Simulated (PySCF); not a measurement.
## Electronic structure of CH5AlF3N (Al(NH2Me)F3) in real space

```yaml
atoms:
  - { symbol: Al, position_ang: [-0.2253, -0.3094, -1.5021] }
  - { symbol: N, position_ang: [-0.2432, -0.4999, 0.4851] }
  - { symbol: C, position_ang: [0.4205, 0.6486, 1.1267] }
  - { symbol: H, position_ang: [0.2184, -1.3747, 0.7436] }
  - { symbol: H, position_ang: [-1.2100, -0.5867, 0.8058] }
  - { symbol: H, position_ang: [0.4092, 0.5776, 2.2237] }
  - { symbol: H, position_ang: [1.4574, 0.6892, 0.7687] }
  - { symbol: H, position_ang: [-0.0883, 1.5647, 0.8009] }
  - { symbol: F, position_ang: [1.4191, -0.3858, -1.7846] }
  - { symbol: F, position_ang: [-0.9207, 1.2042, -1.6411] }
  - { symbol: F, position_ang: [-1.1389, -1.6133, -1.9958] }
```

Geometry: PBE0-D3(BJ)/def2-SVP.

The calculation used PySCF, PBE0/pcSseg-1 Al:pcSseg-2, SCF density, gas phase, non-relativistic.

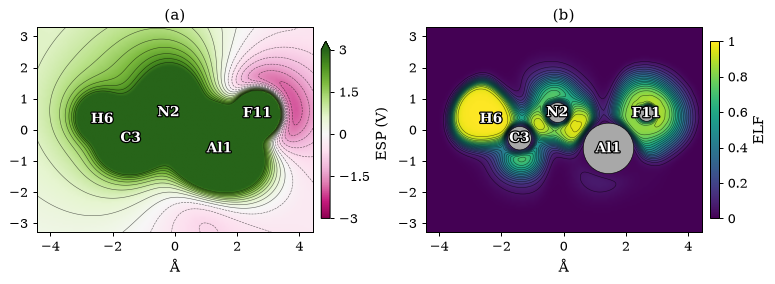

Figure 1. (a) electrostatic potential; (b) ELF on the plane of atoms N2, C3 and H6. Grey discs cover the atomic cores in the ELF map.

> Describe what can be read from this map.

Atoms in the plane: Al, N, C, H and F.
C–N (1.47 Å): the ELF peaks at about 0.95 between the atoms; a covalent bond.
Al–F (1.67 Å): the ELF peaks at about 0.85 in the valence shell of F, 0.5 Å from its nucleus, and is about 0.35 at the midpoint.
Al–N (2.00 Å): the ELF peaks at about 0.95 between the atoms: a shared but strongly polarised pair.
C–H (1.10 Å): the ELF climbs to about 1 towards the hydrogen, as it does in any bond to H (a covalent bond by its length).
The ELF also peaks beside F11, away from the bonds: lone-pair regions.
In this plane, outside the dense part of the molecule, the potential is most negative (−2.0 V) near F11.

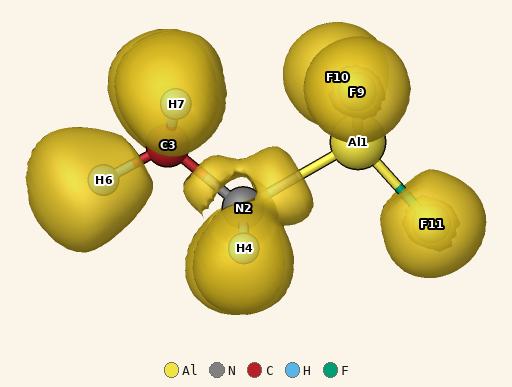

Figure 2. Isosurface of the ELF at 0.75 (yellow), seen across its widest extent. Only the valence region is drawn (cores and ρ < 0.01 e/Å³ removed).

> Where are the electrons localised?

The surface consists of three regions around hydrogen nuclei, three regions wrapped around F (the valence shell of each) and one joined region spread over several atoms (H, N), in which their bonds and any lone pairs are merged.

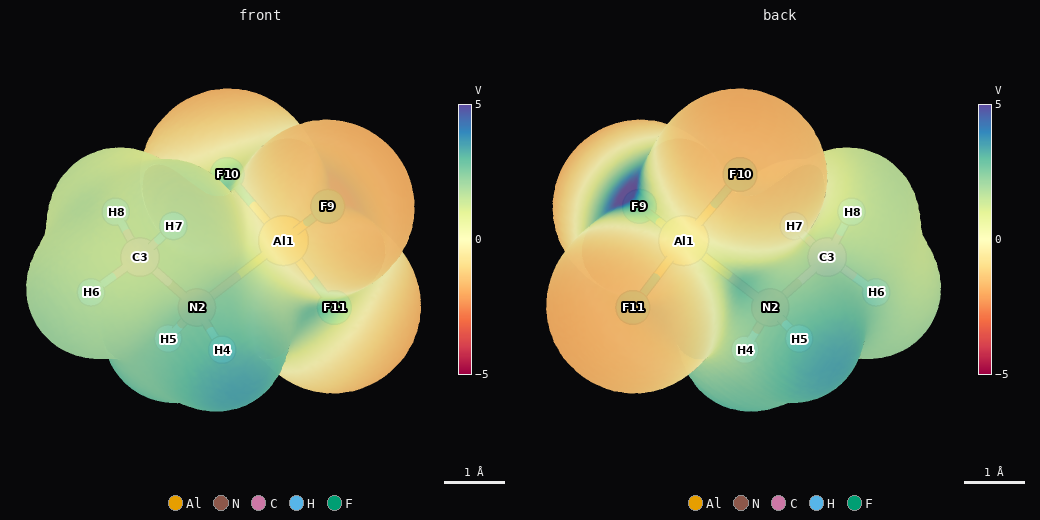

Figure 3. The electrostatic potential painted on the density surface at 0.004 e/bohr³, seen from the front and from behind; red is negative and blue positive.

> Describe the electrostatic potential map.

The most negative region (about −1.9 V) lies over F9, F10 and F11, the most positive (about +4.6 V) over Al1.

> What dipole moment does the calculation give?

Its dipole moment is 6.40 D.

Cost: the PBE0/pcSseg-1 Al:pcSseg-2 NMR shielding run behind this (11 atoms in its input) took 13 s (wall time) on one thread of Intel Xeon 6975P-C, with a peak memory of 0.77 GiB. The host was shared with other jobs.
